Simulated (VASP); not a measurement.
# A slab model of Al(100), strained, part 3 of 3

Wanted: how Al(100), strained relaxes, and what it costs to take an electron out.

VASP 6.6.1; PBE; plane waves and PAW (Al).

So far. Step 2 (Surface relaxation): The run ended after 3 ionic steps, 0.002 eV below its first step, once the forces on the free atoms met EDIFFG = -0.03. Step 3 (Potential and states of the slab): The vacuum level lies 4.27 eV above the Fermi level at the upper face; both faces agree, as the slab has next to no dipole.

## Step 4: The slab in a field, field -0.1

A field across the slab, with the atoms held, gives the electronic response: the dipole changes linearly with the field, and the energy has a linear term from the slab's own dipole and a quadratic one from its polarisability.

INCAR reads:

```
SYSTEM = Al
PREC = Normal
ENCUT = 300
EDIFF = 1E-06
NELM = 120
ISMEAR = -1
SIGMA = 0.1
LREAL = .FALSE.
ALGO = Fast
GGA = PE
NBANDS = 20
LORBIT = 11
LWAVE = .FALSE.
LCHARG = .FALSE.
KPAR = 4
IDIPOL = 3
LDIPOL = .TRUE.
DIPOL = 0.5 0.5 0.5
EFIELD = -0.1
LVHAR = .TRUE.
```

POSCAR reads:

```
Al
1.0
    3.9880822500      0.0000000000      0.0000000000
    0.0000000000      3.9880822500      0.0000000000
    0.0000000000      0.0000000000     24.1503384518
Al
8
Direct
    0.0000000000      0.5000000000      0.3723817236
    0.5000000000      0.0000000000      0.3723817236
    0.0000000000      0.0000000000      0.4578931470
    0.5000000000      0.5000000000      0.4578931470
    0.0000000000      0.5000000000      0.5421068530
    0.5000000000      0.0000000000      0.5421068530
    0.0000000000      0.0000000000      0.6276182764
    0.5000000000      0.5000000000      0.6276182764
```

KPOINTS reads:

```
Automatic mesh
0
Gamma
8 8 1
0 0 0
```

The projector-augmented-wave data sets are Al (PBE family, release 64).

Command:

```
mpirun -np 4 vasp_std
```

Output:

```text
[... set-up lines as in an earlier step ...]
 entering main loop
       N       E                     dE             d eps       ncg     rms          rms(c)
DAV:   1     0.550123256819E+02    0.55012E+02   -0.56085E+03   600   0.549E+02
DAV:   2    -0.262740254337E+02   -0.81286E+02   -0.79250E+02   888   0.118E+02
DAV:   3    -0.294055548318E+02   -0.31315E+01   -0.30633E+01   720   0.247E+01
DAV:   4    -0.295483831848E+02   -0.14283E+00   -0.14268E+00  1020   0.637E+00
DAV:   5    -0.295520798224E+02   -0.36966E-02   -0.36963E-02   972   0.833E-01    0.423E+00
RMM:   6    -0.292545891538E+02    0.29749E+00   -0.37681E+00   710   0.319E+00    0.299E+00
RMM:   7    -0.287877985016E+02    0.46679E+00   -0.79385E-01   788   0.186E+00    0.231E+00
RMM:   8    -0.282065293992E+02    0.58127E+00   -0.22073E-01   714   0.131E+00    0.925E-01
RMM:   9    -0.281710423465E+02    0.35487E-01   -0.15435E-01   706   0.105E+00    0.299E-01
RMM:  10    -0.281677837952E+02    0.32586E-02   -0.16318E-02   733   0.550E-01    0.115E-01
RMM:  11    -0.281667543545E+02    0.10294E-02   -0.97272E-03   777   0.333E-01    0.885E-02
RMM:  12    -0.281672984716E+02   -0.54412E-03   -0.35490E-03   721   0.210E-01    0.529E-02
RMM:  13    -0.281675258708E+02   -0.22740E-03   -0.76293E-04   838   0.108E-01    0.263E-02
RMM:  14    -0.281684364821E+02   -0.91061E-03   -0.35418E-04   701   0.686E-02    0.148E-02
RMM:  15    -0.281688331025E+02   -0.39662E-03   -0.71416E-05   745   0.387E-02    0.870E-03
RMM:  16    -0.281691474184E+02   -0.31432E-03   -0.44808E-05   732   0.271E-02    0.559E-03
RMM:  17    -0.281692236247E+02   -0.76206E-04   -0.14726E-05   663   0.157E-02    0.695E-03
RMM:  18    -0.281692516678E+02   -0.28043E-04   -0.59263E-06   632   0.104E-02    0.442E-03
RMM:  19    -0.281692815473E+02   -0.29880E-04   -0.38246E-06   539   0.769E-03    0.157E-03
RMM:  20    -0.281692940641E+02   -0.12517E-04   -0.13582E-06   455   0.549E-03    0.621E-04
RMM:  21    -0.281693107497E+02   -0.16686E-04   -0.11980E-06   429   0.432E-03    0.631E-04
RMM:  22    -0.281693147640E+02   -0.40143E-05   -0.25772E-07   340   0.293E-03    0.250E-04
RMM:  23    -0.281693162484E+02   -0.14844E-05   -0.13443E-07   304   0.238E-03    0.531E-04
RMM:  24    -0.281693168946E+02   -0.64622E-06   -0.55237E-08   233   0.179E-03
   1 F= -.28169317E+02 E0= -.28115469E+02  d E =-.107696E+00
```

Wall time 8.8 s (4 MPI ranks of Intel Xeon 6975P-C (Granite Rapids), shared host); peak memory 0.75 GiB.

Parts of OUTCAR (step 4):

```text
 Found     15 irreducible k-points:

   NELECT =      24.0000    total number of electrons

 dipolmoment           0.000000      0.000000     -0.083429 electrons x Angstroem

 E-fermi :  -0.0289

 k-point     1 :       0.0000    0.0000    0.0000
  band No.  band energies     occupation
    ...
      7      -2.1628      2.00000
      8      -1.0782      1.99994
      9      -1.0782      1.99994
     10      -0.9215      1.99973
     11      -0.9213      1.99973
     12       0.4992      0.01012
     13       0.4996      0.01008
     14       0.8390      0.00034
     15       0.8390      0.00034
     16       1.2453      0.00001
    ...

 k-point     2 :       0.1250    0.0000    0.0000
  band No.  band energies     occupation
    ...
      7      -2.2152      2.00000
      8      -2.0277      2.00000
      9      -0.9452      1.99979
     10      -0.7545      1.99859
     11      -0.5413      1.98817
     12       0.5321      0.00730
     13       0.9295      0.00014
     14       0.9716      0.00009
     15       1.3783      0.00000
     16       1.9976      0.00000
    ...

  Total       -1.6063488     -1.6063488      0.1289557      0.0000000      0.0000000     -0.0000000
  in kB       -6.7003733     -6.7003733      0.5378975      0.0000000      0.0000000     -0.0000000
  external PRESSURE =      -4.2876164 kB  Pullay stress =       0.0000000 kB

 POSITION                                       TOTAL-FORCE (eV/Angst)
 -----------------------------------------------------------------------------------
      0.00000      1.99404      8.99314         0.000000      0.000000     -0.015036
      1.99404      0.00000      8.99314         0.000000      0.000000     -0.015036
      0.00000      0.00000     11.05827         0.000000      0.000000     -0.012110
      1.99404      1.99404     11.05827         0.000000      0.000000     -0.012110
      0.00000      1.99404     13.09206         0.000000      0.000000      0.009156
      1.99404      0.00000     13.09206         0.000000      0.000000      0.009156
      0.00000      0.00000     15.15719        -0.000000     -0.000000      0.017990
      1.99404      1.99404     15.15719        -0.000000     -0.000000      0.017990
 -----------------------------------------------------------------------------------
    total drift:                               -0.000000     -0.000000     -0.000041

  FREE ENERGIE OF THE ION-ELECTRON SYSTEM (eV)
  ---------------------------------------------------
  free  energy   TOTEN  =       -28.1693168946 eV

  energy  without entropy=      -28.0616210642  energy(sigma->0) =      -28.11546898

 vacuum level on the upper side and lower side of the slab         4.929         3.553

 total charge
# of ion       s       p       d       tot
------------------------------------------
    1        0.467   0.303   0.000   0.771
    2        0.467   0.303   0.000   0.771
    3        0.429   0.349   0.000   0.778
    4        0.429   0.349   0.000   0.778
    5        0.429   0.349   0.000   0.778
    6        0.429   0.349   0.000   0.778
    7        0.468   0.303   0.000   0.770
    8        0.468   0.303   0.000   0.770
--------------------------------------------------
tot          3.588   2.607   0.000   6.195

[... 9 parts as in an earlier step ...]

[... 5 further parts left out ...]
```

This step gave:

```yaml
electronic_cycles: 24
energy_at_zero_smearing: -28.12 eV
fermi_energy: -0.0289 eV
dipole_moment: 0, 0, -0.08343 e·Å
```

The planar average of the electrostatic potential oscillates, so the rows of the table below give means over windows of 1 Å about each position, cut where the curve ends. Its maxima inside the range that stand out by 2 % of the span (Å: eV): 6.1: 4.11, 10.1: -1.81, 12.1: -1.96, 14.1: -1.81, 23.7: 4.96. Its minima: 0.4: 3.58, 8.9: -15.5, 11.1: -15.8, 13.1: -15.8, 15.2: -15.5.

Zero at the Fermi level. Planar average of the electrostatic potential against height; means over each step:

| height (Å) | planar average of the electrostatic potential (eV) |
| --- | --- |
| 0 | 3.80 |
| 1 | 3.64 |
| 2 | 3.74 |
| 3 | 3.84 |
| 4 | 3.94 |
| 5 | 4.03 |
| 6 | 4.10 |
| 7 | 3.79 |
| 8 | -0.363 |
| 9 | -12.5 |
| 10 | -3.39 |
| 11 | -12.6 |
| 12 | -3.78 |
| 13 | -12.4 |
| 14 | -3.75 |
| 15 | -11.9 |
| 16 | -2.20 |
| 17 | 3.68 |
| 18 | 4.34 |
| 19 | 4.48 |
| 20 | 4.59 |
| 21 | 4.69 |
| 22 | 4.79 |
| 23 | 4.89 |
| 24 | 4.86 |

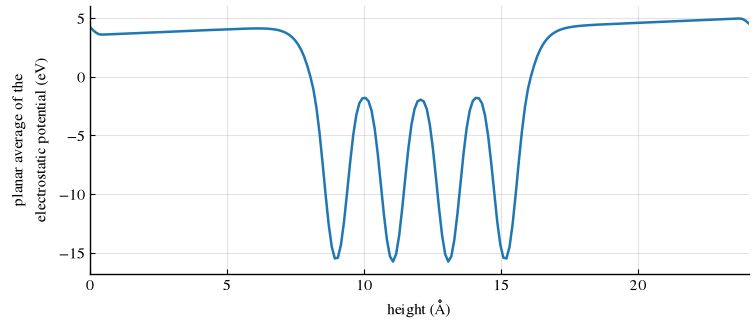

Planar average of the electrostatic potential, plotted against height.

VASP counts the dipole in electrons times Å, so a positive number points the physical dipole along −c. A positive EFIELD is likewise a physical field along −c.

Energy at zero smearing: -28.11547 eV.

## Step 5: The slab in a field, field 0.1

Edit INCAR of step 4 so:

```diff
@@ -18,3 +18,3 @@
 DIPOL = 0.5 0.5 0.5
-EFIELD = -0.1
+EFIELD = 0.1
 LVHAR = .TRUE.
```

POSCAR is that of step 4.

KPOINTS is that of step 4.

Command:

```
mpirun -np 4 vasp_std
```

Output:

```text
[... set-up lines as in an earlier step ...]
 entering main loop
       N       E                     dE             d eps       ncg     rms          rms(c)
DAV:   1     0.549386028677E+02    0.54939E+02   -0.56056E+03   600   0.549E+02
DAV:   2    -0.262228171988E+02   -0.81161E+02   -0.79054E+02   856   0.118E+02
DAV:   3    -0.294053963235E+02   -0.31826E+01   -0.31283E+01   716   0.249E+01
DAV:   4    -0.295490739040E+02   -0.14368E+00   -0.14359E+00  1032   0.637E+00
DAV:   5    -0.295521367290E+02   -0.30628E-02   -0.30627E-02   952   0.763E-01    0.423E+00
RMM:   6    -0.292543682489E+02    0.29777E+00   -0.37629E+00   710   0.319E+00    0.299E+00
RMM:   7    -0.287867191750E+02    0.46765E+00   -0.79021E-01   788   0.187E+00    0.231E+00
RMM:   8    -0.282065317616E+02    0.58019E+00   -0.22178E-01   713   0.131E+00    0.927E-01
RMM:   9    -0.281709088065E+02    0.35623E-01   -0.15154E-01   707   0.105E+00    0.297E-01
RMM:  10    -0.281677076707E+02    0.32011E-02   -0.16663E-02   735   0.551E-01    0.116E-01
RMM:  11    -0.281667092495E+02    0.99842E-03   -0.10441E-02   765   0.337E-01    0.853E-02
RMM:  12    -0.281672630756E+02   -0.55383E-03   -0.31428E-03   723   0.206E-01    0.458E-02
RMM:  13    -0.281675460087E+02   -0.28293E-03   -0.84161E-04   843   0.110E-01    0.281E-02
RMM:  14    -0.281684111559E+02   -0.86515E-03   -0.34669E-04   718   0.658E-02    0.146E-02
RMM:  15    -0.281688352213E+02   -0.42407E-03   -0.63483E-05   732   0.381E-02    0.829E-03
RMM:  16    -0.281691431479E+02   -0.30793E-03   -0.45006E-05   731   0.267E-02    0.620E-03
RMM:  17    -0.281692254502E+02   -0.82302E-04   -0.14958E-05   653   0.157E-02    0.627E-03
RMM:  18    -0.281692483454E+02   -0.22895E-04   -0.44204E-06   579   0.995E-03    0.486E-03
RMM:  19    -0.281692811649E+02   -0.32820E-04   -0.44079E-06   571   0.795E-03    0.195E-03
RMM:  20    -0.281692943452E+02   -0.13180E-04   -0.18557E-06   473   0.593E-03    0.739E-04
RMM:  21    -0.281693096259E+02   -0.15281E-04   -0.11638E-06   439   0.452E-03    0.803E-04
RMM:  22    -0.281693147931E+02   -0.51672E-05   -0.35133E-07   391   0.314E-03    0.323E-04
RMM:  23    -0.281693163325E+02   -0.15393E-05   -0.11844E-07   271   0.238E-03    0.498E-04
RMM:  24    -0.281693168812E+02   -0.54867E-06   -0.59001E-08   221   0.193E-03
   1 F= -.28169317E+02 E0= -.28115469E+02  d E =-.107696E+00
```

It took 10 s on 4 MPI ranks; peak memory 0.74 GiB; 38 s of CPU time.

From OUTCAR (step 5):

```text
   NELECT =      24.0000    total number of electrons

 dipolmoment           0.000000      0.000000      0.083431 electrons x Angstroem

 E-fermi :  -0.0289

 k-point     1 :       0.0000    0.0000    0.0000
  band No.  band energies     occupation
    ...
      7      -2.1628      2.00000
      8      -1.0782      1.99994
      9      -1.0782      1.99994
     10      -0.9215      1.99973
     11      -0.9213      1.99973
     12       0.4993      0.01012
     13       0.4996      0.01008
     14       0.8390      0.00034
     15       0.8390      0.00034
     16       1.2453      0.00001
    ...

  Total       -1.6063661     -1.6063661      0.1290412      0.0000000      0.0000000      0.0000000
  in kB       -6.7004455     -6.7004455      0.5382545      0.0000000      0.0000000      0.0000000
  external PRESSURE =      -4.2875455 kB  Pullay stress =       0.0000000 kB

 POSITION                                       TOTAL-FORCE (eV/Angst)
 -----------------------------------------------------------------------------------
      0.00000      1.99404      8.99314         0.000000     -0.000000     -0.017943
      1.99404      0.00000      8.99314         0.000000     -0.000000     -0.017943
      0.00000      0.00000     11.05827        -0.000000      0.000000     -0.009234
      1.99404      1.99404     11.05827         0.000000     -0.000000     -0.009234
      0.00000      1.99404     13.09206         0.000000      0.000000      0.012164
      1.99404      0.00000     13.09206         0.000000      0.000000      0.012164
      0.00000      0.00000     15.15719        -0.000000     -0.000000      0.015014
      1.99404      1.99404     15.15719         0.000000      0.000000      0.015014
 -----------------------------------------------------------------------------------
    total drift:                                0.000000     -0.000000      0.000053

  FREE ENERGIE OF THE ION-ELECTRON SYSTEM (eV)
  ---------------------------------------------------
  free  energy   TOTEN  =       -28.1693168812 eV

  energy  without entropy=      -28.0616209284  energy(sigma->0) =      -28.11546890

 vacuum level on the upper side and lower side of the slab         3.553         4.929

[... 12 parts as in an earlier step ...]

[... 5 further parts left out ...]
```

This step gave:

| Property | Result |
| --- | --- |
| dipole moment | 0, 0, 0.08343 e·Å |

The planar average of the electrostatic potential oscillates, so the rows of the table below give means over windows of 2.01 Å about each position, cut where the curve ends. Its maxima inside the range that stand out by 2 % of the span (Å: eV): 0.4: 4.96, 10.1: -1.81, 12.1: -1.96, 14.1: -1.81, 18.0: 4.11. Its minima: 8.9: -15.5, 11.1: -15.8, 13.1: -15.8, 15.2: -15.5.

Zero at the Fermi level. Planar average of the electrostatic potential against height; means over each step:

| height (Å) | planar average of the electrostatic potential (eV) |
| --- | --- |
| 1.00 | 4.84 |
| 3.01 | 4.70 |
| 5.02 | 4.50 |
| 7.03 | 3.45 |
| 9.04 | -7.83 |
| 11.05 | -8.18 |
| 13.06 | -8.18 |
| 15.07 | -7.86 |
| 17.08 | 3.28 |
| 19.09 | 4.04 |
| 21.10 | 3.84 |
| 23.11 | 3.67 |

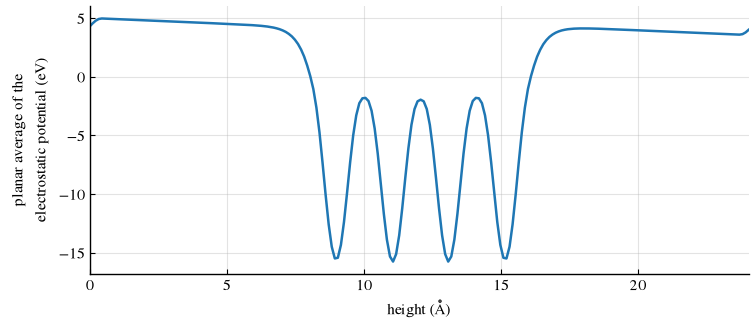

Planar average of the electrostatic potential against height.

Energy at zero smearing: -28.11547 eV.

## Step 6: Derived quantities

This step: slab, PBE; plane waves and PAW (VASP 6.6.1).

Derived from the runs above.

Numbers from this step:

```
polarisability per area of the slab or monolayer : 0.7553 Å
```

VASP counts both for electrons: a positive EFIELD is a field along -c, and a positive dipole, in electrons times A, points along -c. Field, by row:

| EFIELD (eV/Å) | dipole along z (e Å) | energy change (eV) |
| --- | --- | --- |
| -0.1 | -0.08343 | -0.004171 |
| 0 | 0 | 0 |
| 0.1 | 0.08343 | -0.004171 |

The polarisability is the slope of the dipole against the field, as a volume for each unit of area.

## Step 7: Summary of results

```json
{
 "work function of the clean slab": "4.27 eV",
 "polarisability per area of the slab or monolayer": "0.755 Å"
}
```

The work function is 4.27 eV at both faces. The atom that ends on top (Al) moved outwards by 0.01 Å, counted from the mean of all atoms. The cell in the plane was kept as given and was not relaxed here.

[Lines on the potential files, build, host, timing and source positions are cut from VASP's logs without a mark.]

[Logs are printed without paths, hosts, clocks, repeated set-up lines and the standing remarks that a program may print on its own settings, such as how far it seeks lower states.]

[Hosts, paths, dates, database ids (printed as entryN), source tags and the programs' standing remarks are cut or masked in the printed files.]

[Runs that stopped without an error message from VASP are left out.]

[In band tables of VASP the shares of atoms and orbitals are scaled to a sum of 1 inside the atoms' spheres.]
